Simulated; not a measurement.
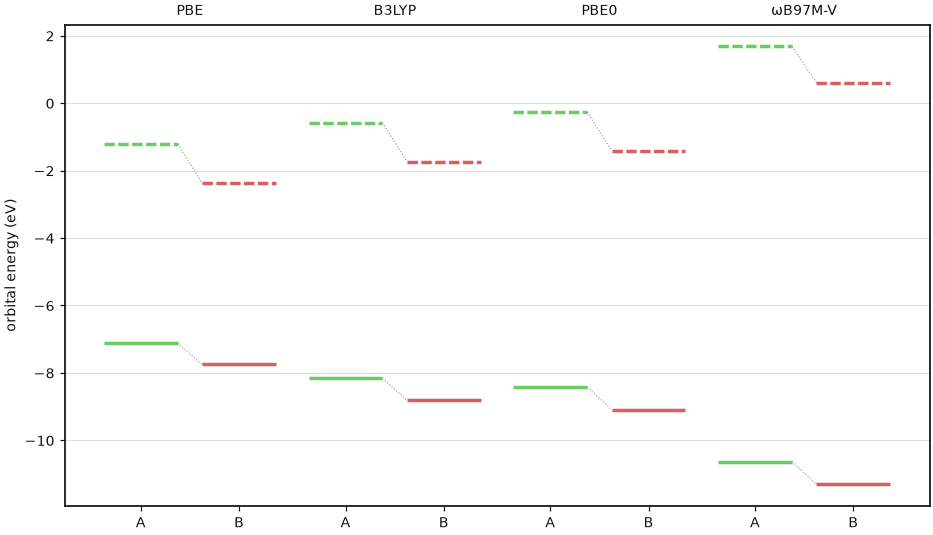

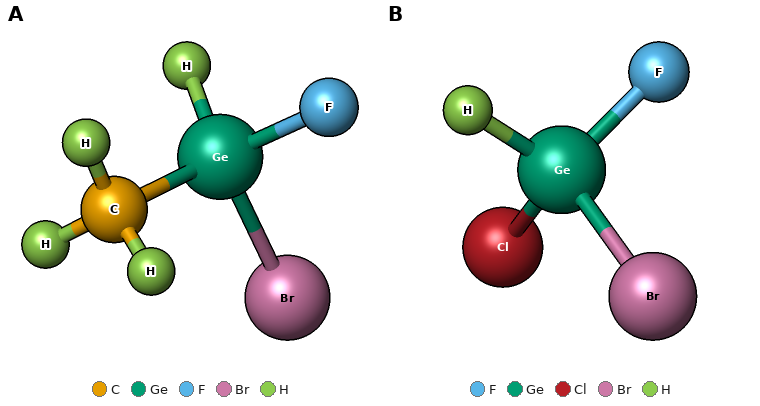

One change: A, CH₄BrFGe (SMILES [CH3][Ge@@H]([F])[Br]), becomes B, GeHBrClF (SMILES [F][Ge@@H]([Cl])[Br]). CH₃ on Ge is replaced by Cl. HOMO (solid) and LUMO (dashed) computed in def2-TZVPP at PBE0-D4/def2-TZVP geometries, both minima by their frequencies, gas phase. Empty levels above zero depend strongly on the basis.

What does the change do to HOMO and LUMO?

PBE: the HOMO falls by 0.63 eV, the LUMO falls by 1.15 eV, and the separation goes from 5.90 to 5.38 eV. B3LYP: the HOMO falls by 0.64 eV, the LUMO falls by 1.16 eV, and the separation goes from 7.58 to 7.07 eV. PBE0: the HOMO falls by 0.67 eV, the LUMO falls by 1.14 eV, and the separation goes from 8.16 to 7.68 eV. ωB97M-V: the HOMO falls by 0.67 eV, the LUMO falls by 1.07 eV, and the separation goes from 12.31 to 11.91 eV.

Do the functionals agree on the effect?

They agree on the direction for both levels; the HOMO shift lies between −0.67 and −0.63 eV and the LUMO shift between −1.16 and −1.07 eV, while the separations themselves differ by up to 6.5 eV between functionals.
